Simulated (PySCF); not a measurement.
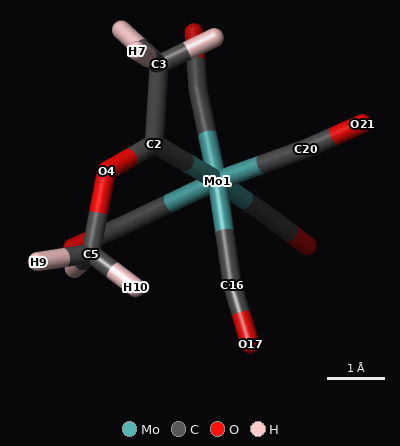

The input geometry (stick view, seen at a tilt; atoms are numbered from 1 in the order of the input). Sticks mark near contacts. Bond lengths as drawn: C–C 1.46 Å, C–H 1.06 to 1.18 Å, C–Mo 1.86 to 2.10 Å and C–O 1.10 to 1.49 Å.

# Geometry relaxation, with input and output: C₈H₆MoO₆

- system: C₈H₆MoO₆ (Mo(C(OMe)Me)(CO)5)
- method: PBE0-D3(BJ)/def2-SVP geometry optimisation, gas phase (PySCF 2.14.0)

It belongs to a series of runs on one base structure; here: one ligand: CO to C(OMe)Me.

### The program's output
```
step   0  E = -826.62544120  max force = 0.133881
step   1  E = -826.67742508  max force = 0.051058
step   2  E = -826.68569919  max force = 0.029890
step   3  E = -826.68892809  max force = 0.017476
step   4  E = -826.69087153  max force = 0.006063
step   5  E = -826.69118555  max force = 0.006261
step   6  E = -826.69139484  max force = 0.002236
step   7  E = -826.69147510  max force = 0.003370
step   8  E = -826.69154960  max force = 0.000333
step   9  E = -826.69156015  max force = 0.000432
optimisation converged
```

### Trajectory as extended XYZ (Å, eV, eV/Å), 10 frames, from step=0 to step=9
```
21
Properties=species:S:1:pos:R:3:forces:R:3 step=0 energy=-22493.62397
Mo    0.2640   -0.2008   -1.0054   -5.4729   5.2894   0.7553
C     0.1338   -0.1778    1.0876    2.2242  -1.8124  -0.8855
C     1.1261   -0.9125    1.8617    3.0772  -0.2421   0.6485
O    -0.5614    0.3909    1.9398   -4.7347   2.8468   1.4059
C    -1.7472    1.1752    1.5020    0.8500   0.8793   4.2837
H     2.0825   -0.2830    1.8976   -0.9734  -0.4605  -0.1926
H     0.8901   -1.0671    2.9192   -0.4105  -0.0733   0.1423
H     1.4845   -1.8409    1.4088   -0.1854  -0.1785  -0.1644
H    -2.1037    1.7284    2.4812    0.6864  -1.1024  -1.8284
H    -2.5501    0.5689    1.1559   -0.5974  -0.9961  -0.4605
H    -1.4450    1.9134    0.8084    0.4013   0.8885  -1.0937
C     0.3374   -0.1389   -2.9648    0.1856  -0.5103  -5.2524
O     0.3101   -0.1209   -4.1496    0.0986   0.1159   3.7029
C     2.1199   -0.1281   -0.9137    6.8844  -1.3774  -0.4740
O     3.2945   -0.1912   -0.9552   -2.2921   0.6275   0.3566
C    -1.7559   -0.0945   -1.2172   -0.5591  -0.8436  -0.6986
O    -2.8579   -0.1203   -1.5111   -0.4756   0.3255   0.1563
C     0.2079    1.8619   -1.0668    0.6434  -4.7187   0.2939
O     0.2703    2.9556   -1.1849   -0.0521   5.4265  -0.4545
C     0.1306   -2.0728   -0.9857    1.2972  -4.8066  -0.4979
O     0.1828   -3.2296   -1.0373   -0.5950   0.7225   0.2571
21
Properties=species:S:1:pos:R:3:forces:R:3 step=1 energy=-22495.03853
Mo    0.2320   -0.1795   -1.0292   -2.6255   2.5969   0.4109
C     0.1160   -0.1621    1.1199    0.8694  -0.7077  -0.3638
C     1.1651   -0.9303    1.8423    1.2882   0.3096   0.5439
O    -0.6087    0.4309    1.9952   -1.7096   0.7838   0.2400
C    -1.7755    1.2213    1.6152    0.8035   0.3007   2.0092
H     2.0996   -0.3057    1.8485   -0.5265  -0.1515  -0.0756
H     0.9563   -1.1144    2.9053   -0.2933  -0.0813   0.0538
H     1.4935   -1.8482    1.3410   -0.2863  -0.0660  -0.0819
H    -2.0988    1.7289    2.5740    0.3042  -0.5286  -0.9094
H    -2.5835    0.5886    1.2660   -0.1632  -0.3774  -0.3239
H    -1.4841    1.9846    0.9064    0.0666   0.2426  -0.5391
C     0.3600   -0.1642   -3.0279    0.1731  -0.3502  -1.6197
O     0.3652   -0.1557   -4.1848    0.0389   0.0811   1.0452
C     2.1914   -0.1471   -0.8720    2.4891  -0.6215  -0.3104
O     3.3504   -0.1816   -0.8479   -1.1595   0.2617   0.1349
C    -1.8073   -0.1055   -1.3399    0.1410  -0.5005  -0.2104
O    -2.9053   -0.1160   -1.6586   -0.1726   0.1990   0.1320
C     0.1963    1.9023   -1.1345    0.5345  -1.7668   0.1040
O     0.2364    3.0242   -1.2664   -0.1708   1.5680  -0.1007
C     0.1450   -2.1504   -0.9842    0.6826  -1.8376  -0.2732
O     0.1692   -3.3040   -0.9979   -0.2838   0.6459   0.1342
21
Properties=species:S:1:pos:R:3:forces:R:3 step=2 energy=-22495.26368
Mo    0.2313   -0.1676   -1.0306   -1.5370   1.5357   0.3292
C     0.1594   -0.1970    1.1345    0.6007  -0.3652   0.2626
C     1.1450   -0.9301    1.9863    0.8871   0.0713   0.0350
O    -0.6116    0.4285    1.9663   -1.0922   0.4311  -0.2199
C    -1.7272    1.1985    1.4915    0.3814   0.2402   1.0327
H     2.0663   -0.3095    2.0350   -0.1836   0.0091  -0.1203
H     0.8305   -1.0583    3.0341   -0.2235  -0.0623  -0.1185
H     1.4935   -1.8756    1.5541   -0.1964  -0.0934  -0.1101
H    -2.1085    1.7280    2.3838    0.0501  -0.1454  -0.2266
H    -2.5058    0.5364    1.1032    0.0007  -0.0373  -0.1331
H    -1.3862    1.9348    0.7595   -0.1114  -0.0156  -0.1825
C     0.3115   -0.1249   -3.0472   -0.1600  -0.1024  -0.0983
O     0.2940   -0.0907   -4.1914    0.1072   0.0161  -0.2082
C     2.2295   -0.1491   -1.0391    0.7922  -0.3795   0.1307
O     3.3761   -0.1648   -1.0934   -0.0739   0.1245   0.0148
C    -1.8232   -0.1091   -1.2100    0.3031  -0.3968  -0.3482
O    -2.9448   -0.1048   -1.4379   -0.1376   0.1195   0.0878
C     0.2050    1.9085   -1.0493    0.4487  -0.4740  -0.1753
O     0.2246    3.0489   -1.1260   -0.1392   0.1582   0.0647
C     0.1722   -2.1693   -1.0565    0.4452  -0.8132  -0.0791
O     0.1815   -3.3167   -1.0964   -0.1617   0.1793   0.0626
21
Properties=species:S:1:pos:R:3:forces:R:3 step=3 energy=-22495.35154
Mo    0.1566   -0.1343   -1.0562    0.2067  -0.1424   0.0651
C     0.1583   -0.1952    1.1200   -0.3402   0.3378   0.3103
C     1.1906   -0.9398    1.9083   -0.0851  -0.1450  -0.0671
O    -0.6007    0.4180    1.9967    0.4862  -0.3627  -0.0885
C    -1.6817    1.2371    1.6279   -0.0187  -0.1583  -0.7667
H     2.0944   -0.3157    1.9260    0.1662   0.1036   0.0218
H     0.8762   -1.1090    2.9510    0.0028  -0.0367  -0.0923
H     1.4739   -1.8775    1.4128   -0.0120  -0.0306   0.0561
H    -2.0287    1.7009    2.5370   -0.2525   0.2996   0.5581
H    -2.4760    0.6060    1.2006   -0.0185   0.1622  -0.0808
H    -1.3643    2.0073    0.9070   -0.0810  -0.1229   0.0122
C     0.3029   -0.1524   -3.0914    0.0068   0.0068   0.8711
O     0.3475   -0.1438   -4.2292    0.0911  -0.0295  -0.8199
C     2.1821   -0.1241   -0.8558   -0.7140   0.0650  -0.3550
O     3.3170   -0.1063   -0.7773    0.8987  -0.0192   0.1340
C    -1.8525   -0.1569   -1.4053   -0.1080   0.1716   0.2087
O    -2.9622   -0.1590   -1.6925   -0.0310  -0.0421   0.0025
C     0.1803    1.8966   -1.1531   -0.2090   0.8387  -0.0076
O     0.1815    3.0452   -1.2535    0.0655  -0.6956   0.0714
C     0.1607   -2.1699   -1.0116   -0.1078   0.2039  -0.0602
O     0.1570   -3.3112   -0.9908    0.0538  -0.4043   0.0267
21
Properties=species:S:1:pos:R:3:forces:R:3 step=4 energy=-22495.40443
Mo    0.1933   -0.1360   -1.0294   -0.0412  -0.0989  -0.2380
C     0.1250   -0.1818    1.1399    0.0228   0.2573  -0.1471
C     1.1603   -0.9525    1.8986   -0.1631   0.0495   0.1414
O    -0.6609    0.4197    1.9954    0.3118  -0.2762   0.0010
C    -1.7257    1.2630    1.5924   -0.0623  -0.0093  -0.0723
H     2.0731   -0.3320    1.9355   -0.0203   0.0002   0.0065
H     0.8403   -1.1586    2.9303    0.0365  -0.0354   0.0654
H     1.4308   -1.8792    1.3755   -0.0107   0.0321   0.0481
H    -2.1226    1.7231    2.5074    0.0547  -0.0531  -0.0454
H    -2.5088    0.6657    1.1056   -0.0103   0.0289   0.0124
H    -1.3720    2.0389    0.9010    0.0206  -0.0112   0.0044
C     0.3444   -0.1641   -3.0637   -0.1375   0.0257  -0.0255
O     0.4031   -0.1673   -4.2087    0.0537  -0.0228   0.0734
C     2.2347   -0.1299   -0.9859    0.0076   0.0759   0.2138
O     3.3797   -0.1183   -0.9893    0.0216  -0.0352  -0.0489
C    -1.8346   -0.1550   -1.2693    0.0513   0.0623  -0.0310
O    -2.9588   -0.1599   -1.4938   -0.0493  -0.0234   0.0243
C     0.1924    1.8994   -1.1028   -0.0611   0.2392  -0.0076
O     0.1873    3.0443   -1.1869    0.0244  -0.1596   0.0310
C     0.2110   -2.1796   -0.9982   -0.0853  -0.0112  -0.0114
O     0.2213   -3.3239   -0.9829    0.0361  -0.0349   0.0055
21
Properties=species:S:1:pos:R:3:forces:R:3 step=5 energy=-22495.41297
Mo    0.1802   -0.1427   -1.0427   -0.0878   0.0966   0.0649
C     0.1612   -0.1830    1.1272   -0.0144  -0.0772   0.0328
C     1.1747   -0.9378    1.9301    0.1400   0.0106  -0.0362
O    -0.6216    0.4179    1.9775   -0.2386   0.1333  -0.0480
C    -1.6945    1.2505    1.5545   -0.0169   0.0890   0.2914
H     2.0907   -0.3188    1.9697   -0.0489  -0.0406  -0.0063
H     0.8403   -1.1166    2.9631   -0.0171   0.0084  -0.0077
H     1.4569   -1.8795    1.4435    0.0034  -0.0180  -0.0228
H    -2.0912    1.7254    2.4678    0.0937  -0.1069  -0.1825
H    -2.4801    0.6513    1.0776    0.0090  -0.0550   0.0048
H    -1.3391    2.0157    0.8547    0.0059   0.0179   0.0088
C     0.2995   -0.1602   -3.0752    0.0157   0.0383  -0.2580
O     0.3497   -0.1631   -4.2223    0.0172  -0.0156   0.2582
C     2.2205   -0.1376   -0.9443    0.3113   0.0113  -0.0795
O     3.3683   -0.1358   -0.9245   -0.3219  -0.0040   0.0301
C    -1.8506   -0.1471   -1.2899    0.0859  -0.0422  -0.0073
O    -2.9746   -0.1519   -1.5160   -0.0257   0.0136   0.0305
C     0.1628    1.9041   -1.0689    0.0945  -0.1997  -0.1372
O     0.1578    3.0481   -1.1245   -0.0155   0.1140   0.0329
C     0.1922   -2.1886   -1.0422    0.0160  -0.1319   0.0248
O     0.2101   -3.3343   -1.0447   -0.0059   0.1582   0.0063
21
Properties=species:S:1:pos:R:3:forces:R:3 step=6 energy=-22495.41866
Mo    0.1866   -0.1224   -1.0465   -0.0400  -0.0014  -0.0238
C     0.1568   -0.1827    1.1244    0.0082   0.0528   0.0763
C     1.1686   -0.9492    1.9200    0.0768  -0.0083  -0.0404
O    -0.6308    0.4023    1.9830   -0.1150  -0.0138  -0.0365
C    -1.7143    1.2243    1.5798    0.0239   0.0239   0.0301
H     2.0829   -0.3319    1.9705    0.0061  -0.0061  -0.0056
H     0.8307   -1.1423    2.9496   -0.0117   0.0061  -0.0218
H     1.4513   -1.8839    1.4201    0.0084  -0.0130  -0.0065
H    -2.1068    1.6762    2.4979   -0.0134   0.0121   0.0070
H    -2.4937    0.6168    1.1013    0.0129  -0.0087   0.0065
H    -1.3748    2.0049    0.8881    0.0179   0.0119  -0.0336
C     0.3134   -0.1524   -3.0781   -0.0057  -0.0485  -0.0055
O     0.3733   -0.1646   -4.2225    0.0204  -0.0027   0.0004
C     2.2281   -0.1170   -0.9580    0.0541  -0.0275  -0.0046
O     3.3735   -0.1155   -0.9402   -0.0542   0.0049   0.0134
C    -1.8423   -0.1228   -1.2812    0.0469   0.0087  -0.0129
O    -2.9691   -0.1235   -1.4944   -0.0240   0.0006   0.0204
C     0.2006    1.9186   -1.1440   -0.0254   0.0088   0.0831
O     0.2110    3.0613   -1.2339    0.0009  -0.0162  -0.0058
C     0.1804   -2.1679   -0.9962    0.0141  -0.0140  -0.0533
O     0.1877   -3.3124   -0.9693   -0.0013   0.0305   0.0133
21
Properties=species:S:1:pos:R:3:forces:R:3 step=7 energy=-22495.42085
Mo    0.1806   -0.1318   -1.0444    0.0130  -0.0311  -0.0148
C     0.1440   -0.1774    1.1257   -0.0028   0.0310  -0.0191
C     1.1726   -0.9424    1.9022   -0.0918   0.0106   0.0391
O    -0.6446    0.4101    1.9840    0.1733  -0.1312   0.0059
C    -1.7125    1.2480    1.5814   -0.0117  -0.0337  -0.1544
H     2.0840   -0.3220    1.9421    0.0230   0.0182   0.0066
H     0.8469   -1.1415    2.9344    0.0116  -0.0058   0.0130
H     1.4506   -1.8739    1.3927   -0.0065   0.0101   0.0114
H    -2.1052    1.6992    2.4961   -0.0449   0.0542   0.0944
H    -2.4939    0.6489    1.0947   -0.0069   0.0273   0.0040
H    -1.3586    2.0267    0.8929   -0.0117  -0.0154   0.0131
C     0.3229   -0.1703   -3.0758   -0.0222   0.0254   0.1064
O     0.3960   -0.1878   -4.2183    0.0235  -0.0145  -0.1155
C     2.2226   -0.1271   -0.9509   -0.1329   0.0141   0.0076
O     3.3662   -0.1239   -0.9261    0.1407  -0.0065   0.0050
C    -1.8444   -0.1383   -1.2829   -0.0175   0.0232  -0.0038
O    -2.9721   -0.1402   -1.4924   -0.0120  -0.0059   0.0138
C     0.1850    1.9067   -1.1012   -0.0188   0.0981  -0.0432
O     0.1876    3.0519   -1.1672    0.0083  -0.0631   0.0212
C     0.1868   -2.1776   -1.0170   -0.0256   0.0643   0.0082
O     0.1987   -3.3214   -0.9997    0.0118  -0.0693   0.0009
21
Properties=species:S:1:pos:R:3:forces:R:3 step=8 energy=-22495.42288
Mo    0.1807   -0.1286   -1.0476   -0.0077  -0.0147  -0.0084
C     0.1499   -0.1803    1.1233    0.0092   0.0146  -0.0004
C     1.1730   -0.9433    1.9083   -0.0039  -0.0002   0.0003
O    -0.6393    0.4034    1.9816   -0.0048  -0.0171   0.0004
C    -1.7112    1.2403    1.5785   -0.0055   0.0062   0.0022
H     2.0852   -0.3226    1.9525   -0.0020  -0.0016  -0.0005
H     0.8422   -1.1399    2.9393    0.0016   0.0007   0.0013
H     1.4544   -1.8762    1.4038    0.0014  -0.0005   0.0011
H    -2.1043    1.6948    2.4960    0.0107  -0.0069  -0.0122
H    -2.4941    0.6423    1.0940   -0.0020  -0.0004   0.0057
H    -1.3592    2.0182    0.8890    0.0018  -0.0020   0.0011
C     0.3200   -0.1661   -3.0794   -0.0057   0.0095  -0.0094
O     0.3940   -0.1852   -4.2229    0.0118  -0.0087   0.0130
C     2.2228   -0.1283   -0.9522   -0.0036   0.0129  -0.0042
O     3.3676   -0.1292   -0.9260   -0.0022  -0.0042   0.0068
C    -1.8465   -0.1295   -1.2813    0.0042   0.0015  -0.0042
O    -2.9751   -0.1297   -1.4861   -0.0034   0.0004   0.0124
C     0.1836    1.9123   -1.1098    0.0094  -0.0016  -0.0136
O     0.1872    3.0567   -1.1767   -0.0017   0.0038   0.0090
C     0.1846   -2.1744   -1.0165   -0.0116   0.0108  -0.0030
O     0.1976   -3.3187   -0.9972    0.0041  -0.0026   0.0027
21
Properties=species:S:1:pos:R:3:forces:R:3 step=9 energy=-22495.42316
Mo    0.1798   -0.1265   -1.0494    0.0001   0.0025  -0.0050
C     0.1508   -0.1802    1.1215    0.0116  -0.0002   0.0045
C     1.1740   -0.9435    1.9064    0.0054   0.0020  -0.0033
O    -0.6390    0.4007    1.9806   -0.0222  -0.0105  -0.0024
C    -1.7128    1.2357    1.5780    0.0041   0.0111   0.0072
H     2.0859   -0.3224    1.9510   -0.0003  -0.0020  -0.0007
H     0.8434   -1.1406    2.9374   -0.0006   0.0014  -0.0011
H     1.4562   -1.8762    1.4020    0.0002  -0.0007  -0.0015
H    -2.1019    1.6931    2.4954    0.0025   0.0007  -0.0038
H    -2.4978    0.6361    1.0991    0.0005  -0.0035   0.0049
H    -1.3632    2.0111    0.8847   -0.0002  -0.0016  -0.0021
C     0.3212   -0.1665   -3.0808   -0.0023   0.0038  -0.0072
O     0.4002   -0.1895   -4.2239    0.0074  -0.0054   0.0077
C     2.2218   -0.1251   -0.9517    0.0028  -0.0084  -0.0048
O     3.3666   -0.1263   -0.9226   -0.0101   0.0024   0.0054
C    -1.8479   -0.1252   -1.2791    0.0029   0.0027  -0.0034
O    -2.9775   -0.1244   -1.4781    0.0003   0.0011   0.0080
C     0.1888    1.9149   -1.1114   -0.0037  -0.0083  -0.0064
O     0.1958    3.0594   -1.1760    0.0008   0.0049   0.0053
C     0.1786   -2.1721   -1.0168    0.0008   0.0047  -0.0031
O     0.1901   -3.3165   -0.9958    0.0001   0.0035   0.0018
```

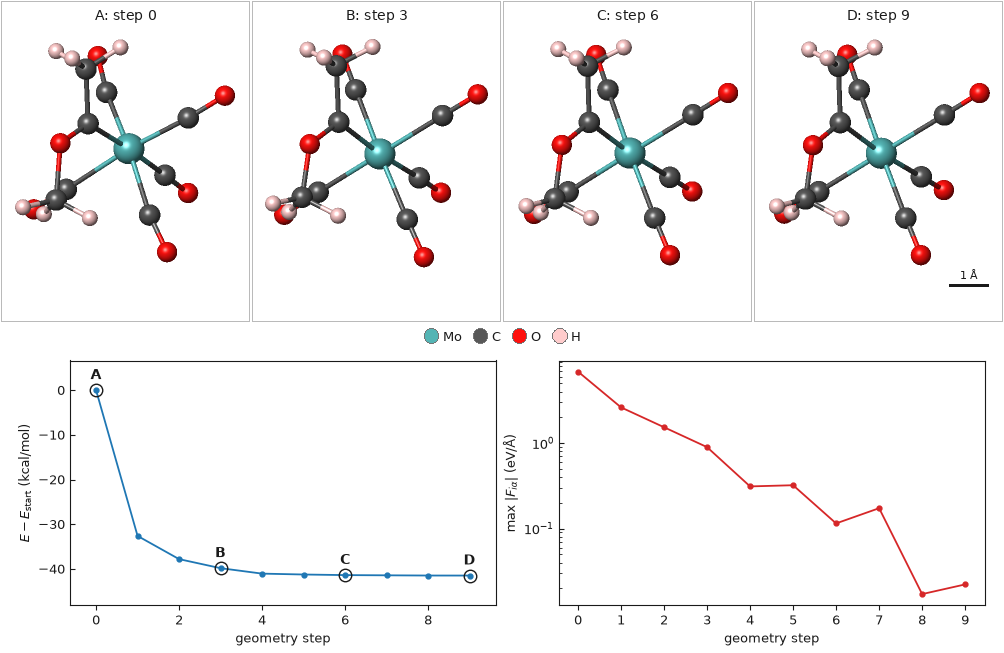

Frames of the relaxation (ball-and-stick view, seen at a tilt) above the curves, on which the letters mark them (steps are counted from 0).

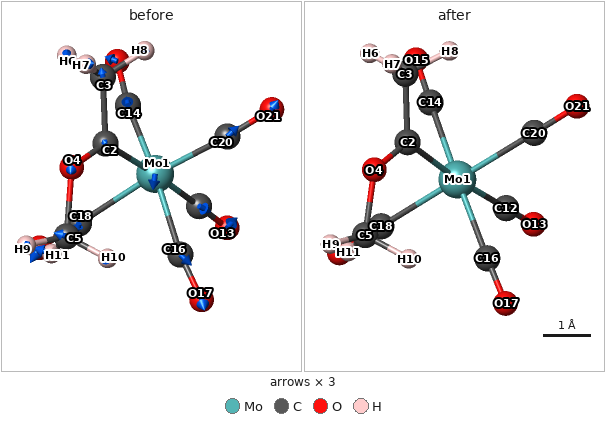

Before (left) and after (right) the relaxation, at one scale (ball-and-stick view, seen at a tilt). The blue arrows give the displacements, magnified 3 times. H11 moves most after the best rigid fit: 0.15 Å. By element the largest moves are H 0.15 Å, O 0.13 Å, Mo 0.12 Å, C 0.12 Å. Among the contacts that change: Mo1–C14 1.860 → 2.044 Å, Mo1–C20 1.877 → 2.046 Å, C5–H9 1.180 → 1.096 Å, Mo1–C12 1.962 → 2.037 Å. Among the angles that change: Mo1–C16–O17 170.1° → 176.5°, C14–Mo1–C20 96.3° → 90.0°, Mo1–C14–O15 172.8° → 178.7°. Over 9 geometry steps the energy falls by 41.5 kcal/mol. Largest force component: 6.9 eV/Å at the start, 0.022 eV/Å at the end. (Atoms are counted from 1 in the order of the input.)

This output came from the following input.

### The input
```
{"job": {"xc": "PBE0", "basis": "def2-SVP", "d3": "d3bj", "grid": 1, "maxiter": 40, "shake": 0.03, "kind": "geom"}, "charge": 0, "multiplicity": 1}
Mo     0.263970    -0.200780    -1.005370
C      0.133780    -0.177800     1.087590
C      1.126100    -0.912540     1.861700
O     -0.561430     0.390940     1.939760
C     -1.747250     1.175230     1.502040
H      2.082510    -0.283040     1.897560
H      0.890090    -1.067050     2.919250
H      1.484480    -1.840920     1.408790
H     -2.103710     1.728420     2.481220
H     -2.550110     0.568930     1.155910
H     -1.445030     1.913430     0.808380
C      0.337440    -0.138930    -2.964800
O      0.310130    -0.120910    -4.149590
C      2.119900    -0.128110    -0.913700
O      3.294500    -0.191180    -0.955180
C     -1.755910    -0.094490    -1.217240
O     -2.857890    -0.120340    -1.511100
C      0.207910     1.861850    -1.066800
O      0.270340     2.955630    -1.184940
C      0.130630    -2.072780    -0.985690
O      0.182780    -3.229580    -1.037350
```

The first line tells a small driver script what to run in PySCF; the rest is the geometry in Å.

Launch command:
```bash
OMP_NUM_THREADS=2 python <driver script> task.json out
```

### Summary

- outcome: converged
- total energy: −826.691560 hartree
- dipole moment: 4.13 D
- point group: C1
- hardware: 2 CPU threads, shared host
- wall time: 4.5 min (CPU time 10 min)
- peak memory: 1.8 GiB

### Notes

The run takes a singlet; with an open-shell metal another spin state may lie lower.

Hardware: 2 threads of Intel Xeon 6975P-C. The machine was shared with other jobs.
